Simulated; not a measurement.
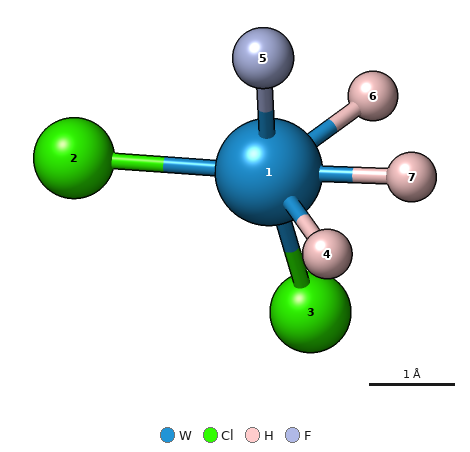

*The input geometry (ball-and-stick view, seen at a tilt; atoms are numbered from 1 in the order of the input). Sticks mark near contacts.*

**Molecular dynamics of WH$_{3}$Cl$_{2}$F (part 1 of 3)**

System: WH$_{3}$Cl$_{2}$F.
Method: RKS PBE-D4/def2-SVP.

It belongs to a series of runs on one base structure; here: dynamics from the start. Figures and captions count atoms from 1; the log counts them from 0 in places.

## The input
```yaml
crystal:
  periodic: [false, false, false]
  atoms:
    - { symbol: W, position_ang: [0.038128, 0.0, 0.344205] }
    - { symbol: Cl, position_ang: [-0.030894, 0.0, 2.692593] }
    - { symbol: Cl, position_ang: [2.285808, 0.0, 0.11794] }
    - { symbol: H, position_ang: [0.023617, 1.365601, -0.641548] }
    - { symbol: F, position_ang: [-1.808208, 0.0, 0.185088] }
    - { symbol: H, position_ang: [0.023617, -1.365601, -0.641548] }
    - { symbol: H, position_ang: [0.007933, 0.0, -1.386731] }
basis:
  gaussian: { orbitals: def2-SVP }
hamiltonian:
  xc: pbe
  dispersion: d4
md:
  timestep: 1.0
  n_steps: 166
  ensemble: nve
  temperature: 1500.0
  initial_velocities: maxwell_boltzmann
  seed: 870961
```

Launched with:
```bash
dft run input.yaml --threads 2 --pin off --max-ram 3072MiB --backend cpu --events-out ev --progress --plain --runs-dir out
```

## What the program printed
```
Engine: dft, aarch64-unknown-linux-gnu
Functional definition: PBE
  parameter kappa = 0.804
  parameter beta = 0.06672455060314922
  exchange = pbe_x(kappa = kappa, mu = beta*pi^2/3)
  correlation = pbe_c(beta = beta)
1019 factors; their error is unknown
mean field evaluation 1: about -29614.9094 eV, gradient 3.5e1 eV
mean field evaluation 2: about -29555.7735 eV, gradient 1.9e2 eV
mean field evaluation 4: about -29617.3715 eV, gradient 1.0e1 eV
mean field evaluation 8: about -29617.5908 eV, gradient 3.1e-1 eV
mean field evaluation 16: about -29617.5275 eV, gradient 1.4e-4 eV
mean field -29617.52746237 eV, -1088.4240587611 hartree, gradient 2.2e-5 eV, S^2 0.000000; 0 other end points of the search recorded, 0 dependent functions left out
the calculation of the forces begins
reference -29617.52752748 eV, -1088.4240611539 hartree; 30, 30 occupied and 67, 67 virtual orbitals, 1019 factors
md step     0: t =     0.00 fs  T =  1500.0 K  F+E_penalty+E_count = -29617.72556848 eV  E_kin = 0.969450 eV  conserved = -29616.75611849 eV  (31 SCF iters)
these checks for a lower state are left out or cut short: starts, cluster_reference, orbital_swaps, neighbouring_geometries, increment
1019 factors; their error is unknown
mean field -29617.50601644 eV, -1088.4232706376 hartree, gradient 1.5e-5 eV, S^2 0.000000; 0 other end points of the search recorded, 0 dependent functions left out
the calculation of the forces begins
reference -29617.50608151 eV, -1088.4232730288 hartree; 30, 30 occupied and 67, 67 virtual orbitals, 1019 factors
md step     1: t =     1.00 fs  T =  1468.4 K  F+E_penalty+E_count = -29617.70451977 eV  E_kin = 0.949006 eV  conserved = -29616.75551335 eV  (33 SCF iters, 27 dispersion substeps)
[... from here on the SCF iterations and repeated set-up lines of each step are left out, up to the last step ...]
md step     2: t =     2.00 fs  T =  1382.8 K  F+E_penalty+E_count = -29617.64811418 eV  E_kin = 0.893697 eV  conserved = -29616.75441710 eV  (33 SCF iters, 27 dispersion substeps)
md step     3: t =     3.00 fs  T =  1267.3 K  F+E_penalty+E_count = -29617.57258020 eV  E_kin = 0.819058 eV  conserved = -29616.75352262 eV  (32 SCF iters, 27 dispersion substeps)
md step     4: t =     4.00 fs  T =  1142.9 K  F+E_penalty+E_count = -29617.49186805 eV  E_kin = 0.738669 eV  conserved = -29616.75319858 eV  (32 SCF iters, 27 dispersion substeps)
md step     5: t =     5.00 fs  T =  1019.3 K  F+E_penalty+E_count = -29617.41201209 eV  E_kin = 0.658770 eV  conserved = -29616.75324215 eV  (32 SCF iters, 27 dispersion substeps)
md step     6: t =     6.00 fs  T =   897.8 K  F+E_penalty+E_count = -29617.33347270 eV  E_kin = 0.580223 eV  conserved = -29616.75324936 eV  (32 SCF iters, 27 dispersion substeps)
md step     7: t =     7.00 fs  T =   779.3 K  F+E_penalty+E_count = -29617.25669303 eV  E_kin = 0.503642 eV  conserved = -29616.75305102 eV  (32 SCF iters, 27 dispersion substeps)
md step     8: t =     8.00 fs  T =   668.6 K  F+E_penalty+E_count = -29617.18483411 eV  E_kin = 0.432109 eV  conserved = -29616.75272509 eV  (32 SCF iters, 27 dispersion substeps)
md step     9: t =     9.00 fs  T =   573.5 K  F+E_penalty+E_count = -29617.12303591 eV  E_kin = 0.370654 eV  conserved = -29616.75238169 eV  (32 SCF iters, 27 dispersion substeps)
md step    10: t =    10.00 fs  T =   502.8 K  F+E_penalty+E_count = -29617.07698001 eV  E_kin = 0.324940 eV  conserved = -29616.75204014 eV  (32 SCF iters, 27 dispersion substeps)
md step    11: t =    11.00 fs  T =   465.4 K  F+E_penalty+E_count = -29617.05247779 eV  E_kin = 0.300782 eV  conserved = -29616.75169548 eV  (32 SCF iters, 27 dispersion substeps)
md step    12: t =    12.00 fs  T =   470.0 K  F+E_penalty+E_count = -29617.05523349 eV  E_kin = 0.303770 eV  conserved = -29616.75146316 eV  (32 SCF iters, 27 dispersion substeps)
md step    13: t =    13.00 fs  T =   521.8 K  F+E_penalty+E_count = -29617.08882430 eV  E_kin = 0.337210 eV  conserved = -29616.75161425 eV  (33 SCF iters, 27 dispersion substeps)
md step    14: t =    14.00 fs  T =   616.3 K  F+E_penalty+E_count = -29617.15066290 eV  E_kin = 0.398319 eV  conserved = -29616.75234419 eV  (32 SCF iters, 27 dispersion substeps)
md step    15: t =    15.00 fs  T =   736.4 K  F+E_penalty+E_count = -29617.22935857 eV  E_kin = 0.475903 eV  conserved = -29616.75345527 eV  (32 SCF iters, 27 dispersion substeps)
md step    16: t =    16.00 fs  T =   856.2 K  F+E_penalty+E_count = -29617.30778939 eV  E_kin = 0.553387 eV  conserved = -29616.75440283 eV  (34 SCF iters, 27 dispersion substeps)
md step    17: t =    17.00 fs  T =   953.4 K  F+E_penalty+E_count = -29617.37100118 eV  E_kin = 0.616210 eV  conserved = -29616.75479088 eV  (34 SCF iters, 27 dispersion substeps)
md step    18: t =    18.00 fs  T =  1017.0 K  F+E_penalty+E_count = -29617.41201161 eV  E_kin = 0.657266 eV  conserved = -29616.75474584 eV  (33 SCF iters, 27 dispersion substeps)
md step    19: t =    19.00 fs  T =  1045.6 K  F+E_penalty+E_count = -29617.43041925 eV  E_kin = 0.675751 eV  conserved = -29616.75466809 eV  (31 SCF iters, 27 dispersion substeps)
md step    20: t =    20.00 fs  T =  1040.4 K  F+E_penalty+E_count = -29617.42713339 eV  E_kin = 0.672440 eV  conserved = -29616.75469303 eV  (32 SCF iters, 27 dispersion substeps)
md step    21: t =    21.00 fs  T =  1002.2 K  F+E_penalty+E_count = -29617.40235470 eV  E_kin = 0.647741 eV  conserved = -29616.75461371 eV  (32 SCF iters, 27 dispersion substeps)
md step    22: t =    22.00 fs  T =   934.2 K  F+E_penalty+E_count = -29617.35805086 eV  E_kin = 0.603795 eV  conserved = -29616.75425592 eV  (33 SCF iters, 27 dispersion substeps)
md step    23: t =    23.00 fs  T =   845.6 K  F+E_penalty+E_count = -29617.30020725 eV  E_kin = 0.546524 eV  conserved = -29616.75368358 eV  (34 SCF iters, 27 dispersion substeps)
md step    24: t =    24.00 fs  T =   750.1 K  F+E_penalty+E_count = -29617.23788786 eV  E_kin = 0.484793 eV  conserved = -29616.75309512 eV  (34 SCF iters, 27 dispersion substeps)
md step    25: t =    25.00 fs  T =   661.8 K  F+E_penalty+E_count = -29617.18037704 eV  E_kin = 0.427733 eV  conserved = -29616.75264435 eV  (34 SCF iters, 27 dispersion substeps)
md step    26: t =    26.00 fs  T =   591.8 K  F+E_penalty+E_count = -29617.13488038 eV  E_kin = 0.382509 eV  conserved = -29616.75237166 eV  (33 SCF iters, 27 dispersion substeps)
md step    27: t =    27.00 fs  T =   547.2 K  F+E_penalty+E_count = -29617.10586768 eV  E_kin = 0.353632 eV  conserved = -29616.75223529 eV  (33 SCF iters, 27 dispersion substeps)
md step    28: t =    28.00 fs  T =   531.4 K  F+E_penalty+E_count = -29617.09565070 eV  E_kin = 0.343467 eV  conserved = -29616.75218377 eV  (33 SCF iters, 27 dispersion substeps)
md step    29: t =    29.00 fs  T =   546.1 K  F+E_penalty+E_count = -29617.10514659 eV  E_kin = 0.352931 eV  conserved = -29616.75221549 eV  (32 SCF iters, 27 dispersion substeps)
md step    30: t =    30.00 fs  T =   590.4 K  F+E_penalty+E_count = -29617.13396892 eV  E_kin = 0.381602 eV  conserved = -29616.75236721 eV  (32 SCF iters, 27 dispersion substeps)
md step    31: t =    31.00 fs  T =   661.2 K  F+E_penalty+E_count = -29617.17998681 eV  E_kin = 0.427365 eV  conserved = -29616.75262197 eV  (32 SCF iters, 27 dispersion substeps)
md step    32: t =    32.00 fs  T =   753.0 K  F+E_penalty+E_count = -29617.23954329 eV  E_kin = 0.486670 eV  conserved = -29616.75287375 eV  (32 SCF iters, 27 dispersion substeps)
md step    33: t =    33.00 fs  T =   859.6 K  F+E_penalty+E_count = -29617.30866702 eV  E_kin = 0.555559 eV  conserved = -29616.75310776 eV  (33 SCF iters, 27 dispersion substeps)
md step    34: t =    34.00 fs  T =   973.8 K  F+E_penalty+E_count = -29617.38290298 eV  E_kin = 0.629336 eV  conserved = -29616.75356742 eV  (32 SCF iters, 27 dispersion substeps)
md step    35: t =    35.00 fs  T =  1082.6 K  F+E_penalty+E_count = -29617.45409882 eV  E_kin = 0.699673 eV  conserved = -29616.75442551 eV  (33 SCF iters, 27 dispersion substeps)
md step    36: t =    36.00 fs  T =  1165.7 K  F+E_penalty+E_count = -29617.50870964 eV  E_kin = 0.753374 eV  conserved = -29616.75533598 eV  (33 SCF iters, 27 dispersion substeps)
md step    37: t =    37.00 fs  T =  1202.8 K  F+E_penalty+E_count = -29617.53305962 eV  E_kin = 0.777357 eV  conserved = -29616.75570283 eV  (33 SCF iters, 27 dispersion substeps)
md step    38: t =    38.00 fs  T =  1185.9 K  F+E_penalty+E_count = -29617.52173885 eV  E_kin = 0.766428 eV  conserved = -29616.75531068 eV  (31 SCF iters, 27 dispersion substeps)
md step    39: t =    39.00 fs  T =  1123.8 K  F+E_penalty+E_count = -29617.48072488 eV  E_kin = 0.726295 eV  conserved = -29616.75442941 eV  (33 SCF iters, 27 dispersion substeps)
md step    40: t =    40.00 fs  T =  1036.7 K  F+E_penalty+E_count = -29617.42350526 eV  E_kin = 0.670021 eV  conserved = -29616.75348389 eV  (34 SCF iters, 27 dispersion substeps)
md step    41: t =    41.00 fs  T =   946.9 K  F+E_penalty+E_count = -29617.36472599 eV  E_kin = 0.611956 eV  conserved = -29616.75276964 eV  (34 SCF iters, 27 dispersion substeps)
md step    42: t =    42.00 fs  T =   871.3 K  F+E_penalty+E_count = -29617.31550024 eV  E_kin = 0.563089 eV  conserved = -29616.75241091 eV  (33 SCF iters, 27 dispersion substeps)
md step    43: t =    43.00 fs  T =   818.3 K  F+E_penalty+E_count = -29617.28128723 eV  E_kin = 0.528861 eV  conserved = -29616.75242662 eV  (33 SCF iters, 27 dispersion substeps)
md step    44: t =    44.00 fs  T =   787.2 K  F+E_penalty+E_count = -29617.26153926 eV  E_kin = 0.508757 eV  conserved = -29616.75278225 eV  (34 SCF iters, 27 dispersion substeps)
md step    45: t =    45.00 fs  T =   769.0 K  F+E_penalty+E_count = -29617.25039370 eV  E_kin = 0.497015 eV  conserved = -29616.75337896 eV  (33 SCF iters, 27 dispersion substeps)
md step    46: t =    46.00 fs  T =   749.8 K  F+E_penalty+E_count = -29617.23858694 eV  E_kin = 0.484615 eV  conserved = -29616.75397226 eV  (33 SCF iters, 27 dispersion substeps)
md step    47: t =    47.00 fs  T =   717.2 K  F+E_penalty+E_count = -29617.21765995 eV  E_kin = 0.463543 eV  conserved = -29616.75411720 eV  (33 SCF iters, 27 dispersion substeps)
md step    48: t =    48.00 fs  T =   670.5 K  F+E_penalty+E_count = -29617.18673438 eV  E_kin = 0.433322 eV  conserved = -29616.75341190 eV  (33 SCF iters, 27 dispersion substeps)
md step    49: t =    49.00 fs  T =   627.6 K  F+E_penalty+E_count = -29617.15771366 eV  E_kin = 0.405587 eV  conserved = -29616.75212676 eV  (33 SCF iters, 27 dispersion substeps)
md step    50: t =    50.00 fs  T =   617.0 K  F+E_penalty+E_count = -29617.15019681 eV  E_kin = 0.398763 eV  conserved = -29616.75143401 eV  (34 SCF iters, 27 dispersion substeps)
md step    51: t =    51.00 fs  T =   653.1 K  F+E_penalty+E_count = -29617.17432708 eV  E_kin = 0.422074 eV  conserved = -29616.75225315 eV  (34 SCF iters, 27 dispersion substeps)
md step    52: t =    52.00 fs  T =   718.1 K  F+E_penalty+E_count = -29617.21809286 eV  E_kin = 0.464131 eV  conserved = -29616.75396146 eV  (33 SCF iters, 27 dispersion substeps)
md step    53: t =    53.00 fs  T =   775.0 K  F+E_penalty+E_count = -29617.25602432 eV  E_kin = 0.500905 eV  conserved = -29616.75511917 eV  (33 SCF iters, 27 dispersion substeps)
md step    54: t =    54.00 fs  T =   796.3 K  F+E_penalty+E_count = -29617.26973266 eV  E_kin = 0.514669 eV  conserved = -29616.75506377 eV  (32 SCF iters, 27 dispersion substeps)
md step    55: t =    55.00 fs  T =   780.1 K  F+E_penalty+E_count = -29617.25835510 eV  E_kin = 0.504147 eV  conserved = -29616.75420847 eV  (33 SCF iters, 27 dispersion substeps)
md step    56: t =    56.00 fs  T =   743.4 K  F+E_penalty+E_count = -29617.23367915 eV  E_kin = 0.480433 eV  conserved = -29616.75324634 eV  (33 SCF iters, 27 dispersion substeps)
md step    57: t =    57.00 fs  T =   707.6 K  F+E_penalty+E_count = -29617.20996155 eV  E_kin = 0.457315 eV  conserved = -29616.75264659 eV  (31 SCF iters, 27 dispersion substeps)
md step    58: t =    58.00 fs  T =   687.0 K  F+E_penalty+E_count = -29617.19654349 eV  E_kin = 0.443990 eV  conserved = -29616.75255376 eV  (33 SCF iters, 27 dispersion substeps)
md step    59: t =    59.00 fs  T =   684.2 K  F+E_penalty+E_count = -29617.19512932 eV  E_kin = 0.442214 eV  conserved = -29616.75291532 eV  (33 SCF iters, 27 dispersion substeps)
md step    60: t =    60.00 fs  T =   691.4 K  F+E_penalty+E_count = -29617.20038046 eV  E_kin = 0.446820 eV  conserved = -29616.75356047 eV  (34 SCF iters, 27 dispersion substeps)
md step    61: t =    61.00 fs  T =   693.6 K  F+E_penalty+E_count = -29617.20251460 eV  E_kin = 0.448256 eV  conserved = -29616.75425812 eV  (33 SCF iters, 27 dispersion substeps)
md step    62: t =    62.00 fs  T =   675.0 K  F+E_penalty+E_count = -29617.19098737 eV  E_kin = 0.436226 eV  conserved = -29616.75476186 eV  (33 SCF iters, 27 dispersion substeps)
md step    63: t =    63.00 fs  T =   624.7 K  F+E_penalty+E_count = -29617.15857758 eV  E_kin = 0.403765 eV  conserved = -29616.75481288 eV  (32 SCF iters, 27 dispersion substeps)
md step    64: t =    64.00 fs  T =   543.8 K  F+E_penalty+E_count = -29617.10564452 eV  E_kin = 0.351488 eV  conserved = -29616.75415648 eV  (32 SCF iters, 27 dispersion substeps)
md step    65: t =    65.00 fs  T =   450.2 K  F+E_penalty+E_count = -29617.04378940 eV  E_kin = 0.290995 eV  conserved = -29616.75279490 eV  (32 SCF iters, 27 dispersion substeps)
md step    66: t =    66.00 fs  T =   376.7 K  F+E_penalty+E_count = -29616.99486935 eV  E_kin = 0.243453 eV  conserved = -29616.75141660 eV  (33 SCF iters, 27 dispersion substeps)
md step    67: t =    67.00 fs  T =   354.1 K  F+E_penalty+E_count = -29616.97996711 eV  E_kin = 0.228832 eV  conserved = -29616.75113506 eV  (34 SCF iters, 27 dispersion substeps)
md step    68: t =    68.00 fs  T =   388.5 K  F+E_penalty+E_count = -29617.00328950 eV  E_kin = 0.251060 eV  conserved = -29616.75222950 eV  (33 SCF iters, 27 dispersion substeps)
md step    69: t =    69.00 fs  T =   456.0 K  F+E_penalty+E_count = -29617.04841129 eV  E_kin = 0.294731 eV  conserved = -29616.75367981 eV  (35 SCF iters, 27 dispersion substeps)
md step    70: t =    70.00 fs  T =   523.7 K  F+E_penalty+E_count = -29617.09283927 eV  E_kin = 0.338449 eV  conserved = -29616.75439023 eV  (33 SCF iters, 27 dispersion substeps)
md step    71: t =    71.00 fs  T =   572.7 K  F+E_penalty+E_count = -29617.12434593 eV  E_kin = 0.370149 eV  conserved = -29616.75419680 eV  (33 SCF iters, 27 dispersion substeps)
md step    72: t =    72.00 fs  T =   604.7 K  F+E_penalty+E_count = -29617.14442333 eV  E_kin = 0.390828 eV  conserved = -29616.75359498 eV  (34 SCF iters, 27 dispersion substeps)
md step    73: t =    73.00 fs  T =   631.9 K  F+E_penalty+E_count = -29617.16152091 eV  E_kin = 0.408418 eV  conserved = -29616.75310303 eV  (33 SCF iters, 27 dispersion substeps)
md step    74: t =    74.00 fs  T =   665.6 K  F+E_penalty+E_count = -29617.18312980 eV  E_kin = 0.430152 eV  conserved = -29616.75297744 eV  (34 SCF iters, 27 dispersion substeps)
md step    75: t =    75.00 fs  T =   709.0 K  F+E_penalty+E_count = -29617.21147208 eV  E_kin = 0.458245 eV  conserved = -29616.75322740 eV  (33 SCF iters, 27 dispersion substeps)
md step    76: t =    76.00 fs  T =   757.1 K  F+E_penalty+E_count = -29617.24303363 eV  E_kin = 0.489323 eV  conserved = -29616.75371110 eV  (31 SCF iters, 27 dispersion substeps)
```

Time and hardware: the PBE-D4/def2-SVP dynamics run behind this (7 atoms in its input) took 6.1 min of wall time on 2 threads of Arm Neoverse V1, with a peak memory of 0.14 GiB. The host was shared, and the program was a development build.
